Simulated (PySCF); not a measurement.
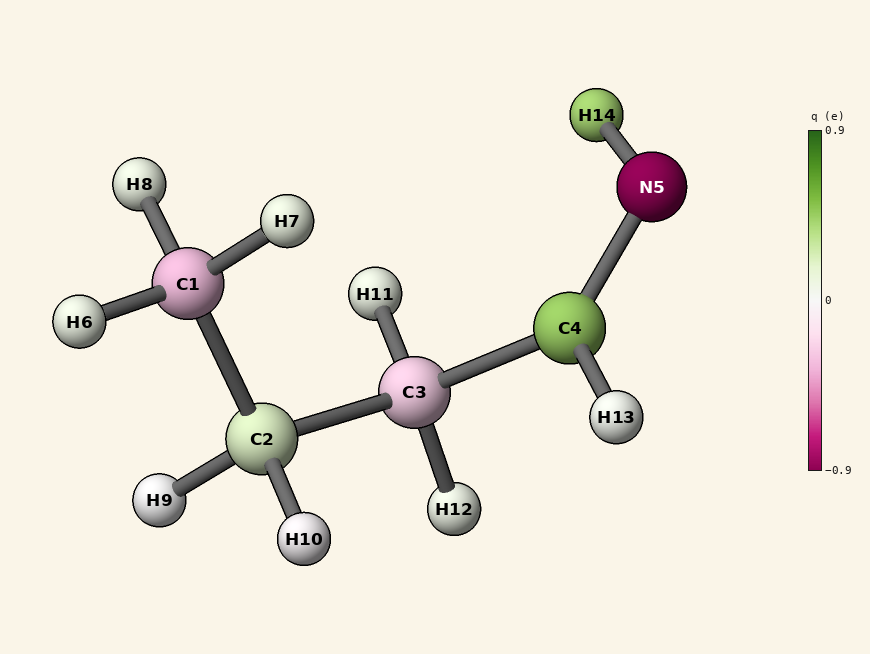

Atoms are coloured by their ESP-fitted charges. The geometry was computed by an optimisation with PBE0-D3(BJ)/def2-SVP. No frequency run is at hand to confirm it as a minimum. Properties computed with PBE0/pcSseg-1 in acetonitrile (IEF-PCM) (PySCF 2.14.0).

Which atom carries the highest charge (most positive or least negative)?

Answer. C4 (0.44 e).

And the lowest?

Answer. N5 (−0.88 e).

List the ESP-fitted charges.

```tsv
atom	value (e)
C1	−0.32
C2	0.20
C3	−0.25
C4	0.44
N5	−0.88
H6	0.07
H7	0.09
H8	0.08
H9	0.00
H10	−0.02
H11	0.08
H12	0.07
H13	0.04
H14	0.40
```

Cost: the PBE0/pcSseg-1 NMR shielding run behind this (14 atoms in its input) took 28 s on one thread (processor not recorded).
